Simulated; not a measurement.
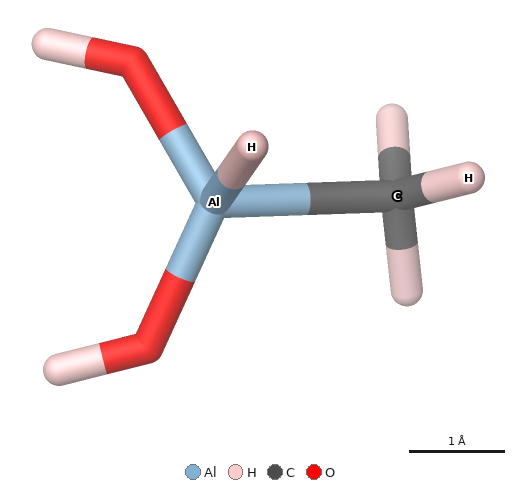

This is the input geometry for a relaxation of CH$_{6}$AlO$_{2}$ (multiplicity 2). Style: stick. Shown face on.

The run was meant to prepare an end point of a later path (reaction) calculation, from a guessed geometry; whether the relaxed structure still is that end point isn't judged here.

All numbers below come from an electronic-structure code, UKS PBE0-D4/def2-SVP.

The input:
```yaml
crystal:
  periodic: [false, false, false]
  atoms:
    - { symbol: Al, position_ang: [-0.037051, -0.431515, 0.420694] }
    - { symbol: H, position_ang: [0.472396, -1.874124, 0.814458] }
    - { symbol: C, position_ang: [1.670644, 0.001809, -0.632206] }
    - { symbol: H, position_ang: [2.32367, -0.850959, -0.818555] }
    - { symbol: H, position_ang: [1.262212, 0.42411, -1.56135] }
    - { symbol: H, position_ang: [2.150874, 0.764397, -0.003506] }
    - { symbol: O, position_ang: [-1.423242, -0.034856, -0.50692] }
    - { symbol: H, position_ang: [-2.316609, 0.114885, -0.200838] }
    - { symbol: O, position_ang: [0.092161, -0.081155, 2.093182] }
    - { symbol: H, position_ang: [-0.515455, 0.319507, 2.714843] }
magnetization:
  spin_polarized: true
  initial_magnetization: 1
basis:
  gaussian: { orbitals: def2-SVP }
hamiltonian:
  xc: pbe0
  dispersion: d4
relax:
  f_tol: 0.03
  max_steps: 50
```

Launched with:
```bash
dft run input.yaml --threads 4 --pin off --max-ram 5120MiB --backend cpu --events-out ev --progress --plain --runs-dir out
```

Q: What does the optimiser find from here?

A: Over 9 accepted moves (12 points after the start) the energy falls by 38.2 kJ/mol. The largest force component goes from 1.3 to 0.019 eV/Å. The line search rejected the trial steps at points 4, 7, 10 of the run, counted from 0. The largest move after the best rigid fit is that of H2, 0.52 Å. By element the largest moves are H 0.52 Å, Al 0.32 Å, O 0.24 Å, C 0.06 Å. Near-neighbour distances that change, for instance: Al1–C3 2.052 → 2.292 Å, Al1–H2 1.580 → 1.599 Å, C3–H5 1.099 → 1.095 Å. Among the angles between lasting bonds that change: H2–Al1–O9 85.4° → 116.5°, Al1–C3–H6 102.5° → 91.1°, H2–Al1–O7 127.4° → 116.5°. Cost: 21 s on 4 threads of Arm Neoverse V1 (shared host), peak memory 0.24 GiB.

Final geometry:

```xyz
10

Al   -0.1088   -0.6899    0.5874
H     0.5104   -2.1498    0.3809
C     1.7018    0.0483   -0.6084
H     2.3870   -0.7768   -0.8070
H     1.0753    0.4024   -1.4333
H     1.9701    0.7495    0.1889
O    -1.4154   -0.2611   -0.4356
H    -2.1473    0.3255   -0.2463
O     0.1309    0.0334    2.1224
H    -0.4244    0.6706    2.5708
```

The end point in the same view:

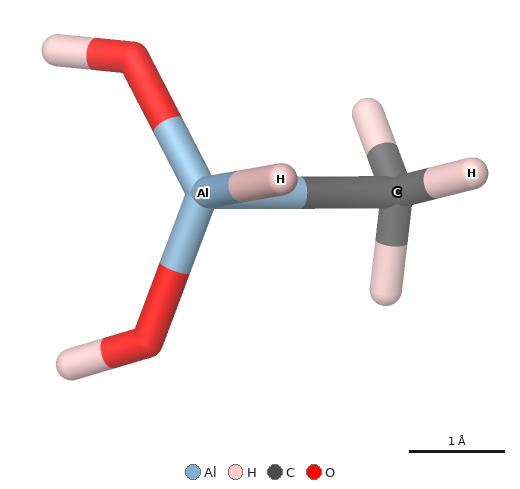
